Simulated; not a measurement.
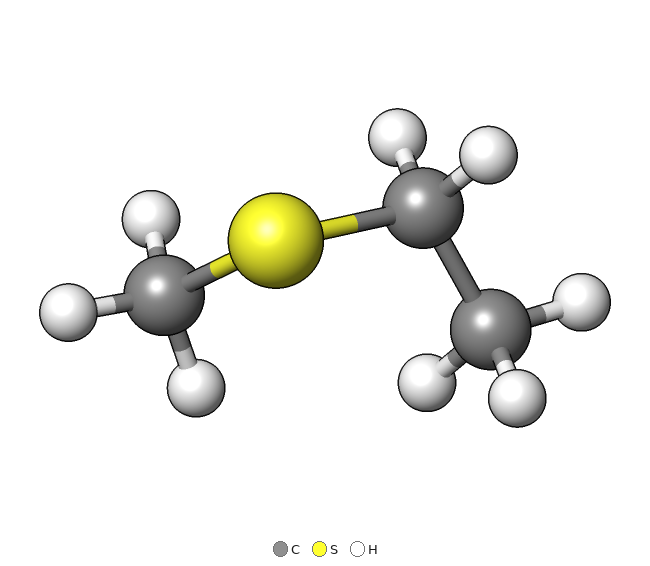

Source: calculation with the program.

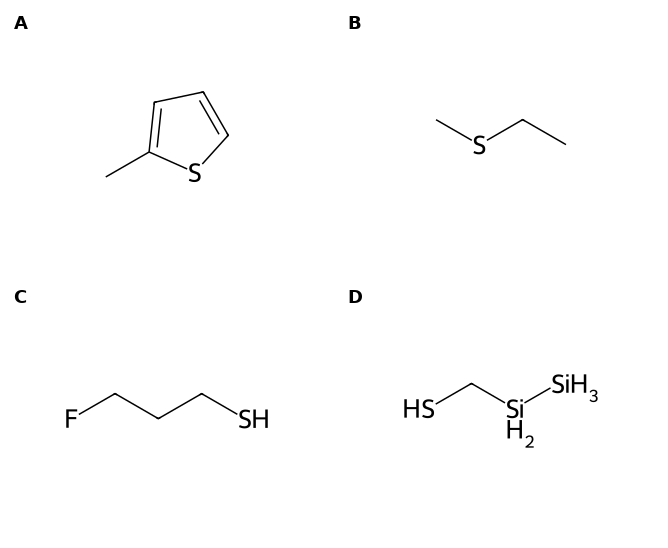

Question: The first picture shows one of the molecules drawn in the second. Which?

Answer: B, `CCSC`.

Cost: 4 timed runs behind this (inputs of 12 atoms) needed 4.4 to 15 s of wall time each, on 4 threads of various Arm Neoverse and Intel Xeon processors. The hosts were shared with other jobs. The program was a development build.
